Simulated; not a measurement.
Run report: OsF2, geometry relaxation (part 1 of 3)

The run: geometry relaxation of OsF2 (P6/mmm, 3 atoms in the cell). Method and program: DFT PBE, scalar-relativistic, plane waves, PAW, spin-polarised.

The structure was made by a generator, so it may or may not be a known phase. Figures and captions count atoms from 1; the log counts them from 0 in places.

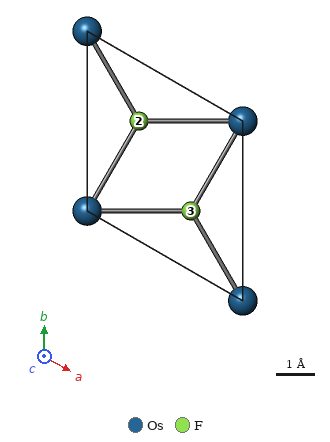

**Figure 1.** The starting structure (ball-and-stick view of the cell of the calculation, along the c axis; atoms are numbered from 1 in the order of the input).

### Input file
```yaml
crystal:
  lattice:
    - [4.75105341, 0.0, 0.0]
    - [-2.3755267, 4.11453295, 0.0]
    - [0.0, 0.0, 2.18268886]
  atoms:
    - { symbol: Os, position: [0.0, 0.0, 0.5], spin: 1.0 }
    - { symbol: F, position: [0.33333333, 0.66666667, 0.5] }
    - { symbol: F, position: [0.66666667, 0.33333333, 0.5] }
basis:
  ecutwfc: 420
kpoints:
  mp_grid: { grid: [6, 6, 8] }
hamiltonian:
  xc: pbe
scf:
  occupations: { method: gaussian, width: 0.1 }
  lower_state_search: "off"
output:
  forces: true
  stress: true
  eigenvalues: true
  populations: true
magnetization:
  spin_polarized: true
relax:
  adjacent_minimum: "off"
  f_tol: 0.04
  max_steps: 70
  cell: { stress_tol: 0.4 }
```

Machine: 1 thread of Arm Neoverse V2, 24 GiB of memory available, shared host.

Command:
```bash
dft run input.yaml --threads 1 --pin off --max-ram 2560MiB --backend cpu --events-out ev --progress --plain --runs-dir out
```

### Log
```
Engine: dft, aarch64-unknown-linux-gnu
Pseudopotentials: kind: paw
Pseudopotential: Os, paw, valence charge 16, recommended cutoff 420 eV (normal), Os.paw
Pseudopotential: F, paw, valence charge 7, recommended cutoff 420 eV (normal), F.paw
Functional definition: PBE
  parameter kappa = 0.804
  parameter beta = 0.06672455060314922
  exchange = pbe_x(kappa = kappa, mu = beta*pi^2/3)
  correlation = pbe_c(beta = beta)
Crystal: 3 atoms, lattice volume = 42.668 Å³
Basis set: ecut = 420 eV, 841 PW (Γ), exchange–correlation on 64×64×30 points (8 copies of the dense FFT grid, shifted against one another)
Bands: 20, of which v1, the nominal top of the filled ones, is band 15 counted from 1 (14 counted from 0)
Symmetry: 24 space group operations
Space group: P6/mmm (ITA 191), of the structure as read, at distance tolerance 3.5e-5 Å
Magnetic group: BNS 191.233 (UNI 1463), of the structure as read, at distance tolerance 3.5e-5 Å
k-points: 35 of 288
Non-local potential: Os, projectors of the file, l = 0: 3, l = 1: 2, l = 2: 2, l = 3: 1
Non-local potential: F, projectors of the file, l = 0: 2, l = 1: 2, l = 2: 1
PAW form: soft (Blöchl's): semilocal exchange-correlation on the pseudo side does not see the compensation charge
PAW one-centre angular grid: Os, 590 points (default); XC on 64 Gauss nodes
PAW one-centre angular grid: F, 110 points (default); XC on 64 Gauss nodes
Initial density: superposition of atomic densities (chi_scale 0.1, normalization cell, long waves kept (reshape's long-wave potential 0.17 eV rms))
Starting moments: Σ|m| = 1 μB on 1 of 3 sites
Initial wavefunctions: pseudopotential atomic-orbital guess
Functional: x = pbe(κ = 0.804, μ = 0.2195149727645171), c = pbe(β = 0.06672455060314922)
SCF iter   1: F=—  HF=-13016.888099 eV  |F-HF|=—  |Δ(HF+E_count)|=         —  Δρ=2.96e-1 (↑2.56e-1 ↓2.96e-1)  dr2=2.25e2  dr2_m=4.41e-1  M=0.155 μB ∫|m|=0.155 μB  β_m=0.30  ethr=3.10e-3  ⟨swp⟩=6.3  Hψ=6915  notcnv=0
preconditioner: auto → none  [metal: Δε(μ)=0.011 eV  Ē_g=11.324 eV  σ=0.100 eV  W_gap=0.06  n_scr=6 (ndim 8)  ℏωp=26.7 eV  f_vac=0.003  D(μ)=7.56/eV (n_scr^D=128)  sad-step TF]
SCF iter   2: F=—  HF=-12995.043526 eV  |F-HF|=—  |Δ(HF+E_count)|=    2.18e1  Δρ=9.83e-2 (↑9.83e-2 ↓9.45e-2)  dr2=9.96e0  dr2_m=1.27e-1  M=0.294 μB ∫|m|=0.294 μB  β_m=0.30  ethr=3.10e-3  ⟨swp⟩=4.0  Hψ=4120  notcnv=0  defer=15
SCF iter   3: F=—  HF=-12993.409513 eV  |F-HF|=—  |Δ(HF+E_count)|=    1.63e0  Δρ=4.08e-2 (↑4.08e-2 ↓3.40e-2)  dr2=1.45e0  dr2_m=5.95e-2  M=0.336 μB ∫|m|=0.337 μB  β_m=0.30  ethr=3.10e-3  ⟨swp⟩=2.0  Hψ=3026  notcnv=0  defer=54
SCF iter   4: F=—  HF=-12993.345956 eV  |F-HF|=—  |Δ(HF+E_count)|=   6.36e-2  Δρ=2.10e-2 (↑1.99e-2 ↓2.10e-2)  dr2=6.24e-1  dr2_m=2.98e-2  M=0.316 μB ∫|m|=0.317 μB  β_m=0.30  ethr=3.10e-3  ⟨swp⟩=2.5  Hψ=2752  notcnv=0  defer=53
SCF iter   5: F=—  HF=-12993.322683 eV  |F-HF|=—  |Δ(HF+E_count)|=   2.33e-2  Δρ=1.84e-2 (↑1.84e-2 ↓1.27e-2)  dr2=3.65e-1  dr2_m=1.62e-2  M=0.336 μB ∫|m|=0.338 μB  β_m=0.30  ethr=2.08e-3  ⟨swp⟩=2.0  Hψ=1723  notcnv=0  defer=46
Mixer restart at iter 5: flushing history
spin-set hold released at iteration 5 (site moments contracting): the magnetisation degrees of freedom join the quasi-Newton model from the next iteration; the mixer history was flushed
SCF iter   6: F=—  HF=-12993.548328 eV  |F-HF|=—  |Δ(HF+E_count)|=   2.26e-1  Δρ=3.84e-2 (↑3.36e-2 ↓3.84e-2)  dr2=3.00e0  dr2_m=9.82e-3  M=0.300 μB ∫|m|=0.301 μB  β_m=0.15  ethr=1.22e-3  ⟨swp⟩=2.6  Hψ=2578  notcnv=0  defer=45  recentre
SCF iter   7: F=—  HF=-12993.309348 eV  |F-HF|=—  |Δ(HF+E_count)|=   2.39e-1  Δρ=7.45e-3 (↑7.45e-3 ↓4.92e-3)  dr2=1.19e-2  dr2_m=1.06e-2  M=0.346 μB ∫|m|=0.347 μB  β_m=0.32  ethr=1.22e-3  ⟨swp⟩=2.2  Hψ=2183  notcnv=0  defer=48
SCF iter   8: F=—  HF=-12993.326729 eV  |F-HF|=—  |Δ(HF+E_count)|=   1.74e-2  Δρ=1.51e-2 (↑1.51e-2 ↓7.25e-3)  dr2=1.89e-1  dr2_m=8.22e-3  M=0.403 μB ∫|m|=0.405 μB  β_m=0.53  ethr=3.98e-5  ⟨swp⟩=1.9  Hψ=2266  notcnv=0  defer=48
SCF iter   9: F=—  HF=-12993.324284 eV  |F-HF|=—  |Δ(HF+E_count)|=   2.44e-3  Δρ=1.11e-2 (↑1.11e-2 ↓2.70e-3)  dr2=3.43e-2  dr2_m=1.53e-2  M=0.491 μB ∫|m|=0.495 μB  β_m=0.55  ethr=3.98e-5  ⟨swp⟩=2.0  Hψ=1932  notcnv=0  defer=47
SCF iter  10: F=—  HF=-12993.328197 eV  |F-HF|=—  |Δ(HF+E_count)|=   3.91e-3  Δρ=9.25e-3 (↑9.25e-3 ↓2.83e-3)  dr2=2.47e-2  dr2_m=1.24e-2  M=0.544 μB ∫|m|=0.549 μB  β_m=0.14  ethr=3.98e-5  ⟨swp⟩=1.4  Hψ=1490  notcnv=0  defer=39
SCF iter  11: F=—  HF=-12993.330693 eV  |F-HF|=—  |Δ(HF+E_count)|=   2.50e-3  Δρ=6.95e-3 (↑6.95e-3 ↓2.52e-3)  dr2=2.34e-2  dr2_m=5.91e-3  M=0.560 μB ∫|m|=0.568 μB  β_m=0.60  ethr=3.98e-5  ⟨swp⟩=1.5  Hψ=1566  notcnv=0  defer=39
SCF iter  12: F=—  HF=-12993.328894 eV  |F-HF|=—  |Δ(HF+E_count)|=   1.80e-3  Δρ=1.83e-3 (↑1.83e-3 ↓1.10e-3)  dr2=2.65e-3  dr2_m=2.40e-4  M=0.641 μB ∫|m|=0.659 μB  β_m=0.72  ethr=3.98e-5  ⟨swp⟩=2.1  Hψ=2220  notcnv=0  defer=33
SCF iter  13: F=—  HF=-12993.328609 eV  |F-HF|=—  |Δ(HF+E_count)|=   2.85e-4  Δρ=2.08e-3 (↑2.08e-3 ↓8.64e-4)  dr2=3.30e-3  dr2_m=1.99e-4  M=0.650 μB ∫|m|=0.670 μB  β_m=0.79  ethr=8.84e-6  ⟨swp⟩=1.7  Hψ=1898  notcnv=0  defer=35
SCF iter  14: F=—  HF=-12993.328928 eV  |F-HF|=—  |Δ(HF+E_count)|=   3.19e-4  Δρ=1.76e-3 (↑4.11e-4 ↓1.76e-3)  dr2=1.34e-3  dr2_m=3.56e-4  M=0.620 μB ∫|m|=0.639 μB  β_m=0.89  ethr=8.84e-6  ⟨swp⟩=1.3  Hψ=1433  notcnv=0  defer=35
SCF iter  15: F=—  HF=-12993.329305 eV  |F-HF|=—  |Δ(HF+E_count)|=   3.77e-4  Δρ=1.83e-3 (↑7.24e-4 ↓1.83e-3)  dr2=2.63e-3  dr2_m=1.61e-4  M=0.604 μB ∫|m|=0.622 μB  β_m=0.95  ethr=4.47e-6  ⟨swp⟩=1.2  Hψ=1389  notcnv=0  defer=35
SCF iter  16: F=—  HF=-12993.329211 eV  |F-HF|=—  |Δ(HF+E_count)|=   9.41e-5  Δρ=7.57e-4 (↑4.74e-4 ↓7.57e-4)  dr2=4.33e-5  dr2_m=1.46e-4  M=0.594 μB ∫|m|=0.611 μB  β_m=0.97  ethr=4.47e-6  ⟨swp⟩=1.0  Hψ=1373  notcnv=0  defer=35
SCF iter  17: F=—  HF=-12993.329460 eV  |F-HF|=—  |Δ(HF+E_count)|=   2.50e-4  Δρ=6.97e-4 (↑6.97e-4 ↓3.14e-4)  dr2=8.08e-5  dr2_m=9.33e-5  M=0.569 μB ∫|m|=0.585 μB  β_m=0.99  ethr=1.44e-7  ⟨swp⟩=2.0  Hψ=2126  notcnv=0  defer=35
SCF iter  18: F=—  HF=-12993.329446 eV  |F-HF|=—  |Δ(HF+E_count)|=   1.45e-5  Δρ=1.12e-4 (↑1.11e-4 ↓1.12e-4)  dr2=2.24e-5  dr2_m=5.17e-7  M=0.555 μB ∫|m|=0.569 μB  β_m=0.99  ethr=1.44e-7  ⟨swp⟩=2.0  Hψ=2165  notcnv=0  defer=35
SCF iter  19: F=—  HF=-12993.329445 eV  |F-HF|=—  |Δ(HF+E_count)|=   7.52e-7  Δρ=1.54e-4 (↑1.54e-4 ↓2.11e-5)  dr2=1.09e-5  dr2_m=2.55e-6  M=0.556 μB ∫|m|=0.570 μB  β_m=0.96  ethr=7.46e-8  ⟨swp⟩=1.0  Hψ=1375  notcnv=0  defer=35
SCF iter  20: F=—  HF=-12993.329445 eV  |F-HF|=—  |Δ(HF+E_count)|=   2.89e-7  Δρ=8.83e-5 (↑8.83e-5 ↓8.54e-5)  dr2=1.10e-5  dr2_m=1.33e-7  M=0.557 μB ∫|m|=0.571 μB  β_m=0.98  ethr=3.64e-8  ⟨swp⟩=2.1  Hψ=1730  notcnv=0  defer=35
SCF iter  21: F=—  HF=-12993.329445 eV  |F-HF|=—  |Δ(HF+E_count)|=   4.57e-7  Δρ=4.52e-5 (↑4.52e-5 ↓3.74e-5)  dr2=3.37e-8  dr2_m=6.55e-7  M=0.555 μB ∫|m|=0.570 μB  β_m=0.90  ethr=3.64e-8  ⟨swp⟩=1.0  Hψ=1356  notcnv=0  defer=35
SCF iter  22: F=—  HF=-12993.329445 eV  |F-HF|=—  |Δ(HF+E_count)|=   5.58e-7  Δρ=5.77e-5 (↑4.09e-5 ↓5.77e-5)  dr2=4.19e-6  dr2_m=3.03e-8  M=0.553 μB ∫|m|=0.567 μB  β_m=0.90  ethr=1.12e-10  ⟨swp⟩=7.7  Hψ=6619  notcnv=0
iter 23 did not close the SCF: its close was put off for a magnetic moment that had not settled (scf_convergence_deferred on its scf_iter line)
SCF iter  23: F=-12993.329445 eV  HF=-12993.329445 eV  |F-HF|=4.59e-9  |Δ(HF+E_count)|=   1.65e-8  Δρ=4.35e-6 (↑1.84e-6 ↓4.35e-6)  dr2=6.10e-9  dr2_m=2.89e-9  M=0.554 μB ∫|m|=0.568 μB  β_m=0.64  ethr=1.12e-10  ⟨swp⟩=2.0  Hψ=4787  notcnv=0
iter 24 did not close the SCF: its close was put off for a magnetic moment that had not settled (scf_convergence_deferred on its scf_iter line)
SCF iter  24: F=-12993.329445 eV  HF=-12993.329445 eV  |F-HF|=1.76e-10  |Δ(HF+E_count)|=   2.66e-9  Δρ=1.47e-6 (↑1.06e-6 ↓1.47e-6)  dr2=1.48e-10  dr2_m=6.16e-10  M=0.554 μB ∫|m|=0.568 μB  β_m=0.73  ethr=2.03e-11  ⟨swp⟩=1.2  Hψ=3870  notcnv=0
SCF iter  25: F=-12993.329445 eV  HF=-12993.329445 eV  |F-HF|=0.00e0  |Δ(HF+E_count)|=  9.00e-10  Δρ=2.30e-7 (↑2.30e-7 ↓1.10e-7)  dr2=1.63e-11  dr2_m=8.18e-12  M=0.554 μB ∫|m|=0.568 μB  ethr=1.00e-12  ⟨swp⟩=1.0  Hψ=3942  notcnv=0
SCF 1 converged in 25 iterations: F = -12993.329445 eV  dr2 = 1.63e-11
  greatest PAW one-centre occupation: 1.000 electrons in one spin orbital (limit 2), on the Os atom at site 0 (counted from 0), in its partial waves of l = 0
relax step   1: F+E_penalty+E_count = -12993.32944536 eV  Δ(F+E_penalty+E_count) = +0.000e0 eV  max|allowed force component| = 3.701e-17 eV/Å  Δτ_max = 0.0000 Å  P = -1.289 GPa  Ω = 42.668 Å³  (25 SCF iters, dr2 threshold 1.00e-7 eV, accepted)
Crystal: 3 atoms, lattice volume = 40.928 Å³
Basis set: ecut = 420 eV, 829 PW (Γ), exchange–correlation on 64×64×30 points (8 copies of the dense FFT grid, shifted against one another)
Initial density: handed on by an earlier stage of this run
Starting moments: Σ|m| = 1 μB on 1 of 3 sites; this step starts from the density that it was given
Initial wavefunctions: those handed on with the density
iter 1 solved again at ethr=7.94e-4 eV; its pass at ethr=3.10e-3 eV (dr2=2.38e-1 eV) is discarded
```

Run time: the PBE cell relaxation behind this (3 atoms in its input) took 54 s on one thread of Arm Neoverse V2. The machine was shared with other jobs. The program was a development build.
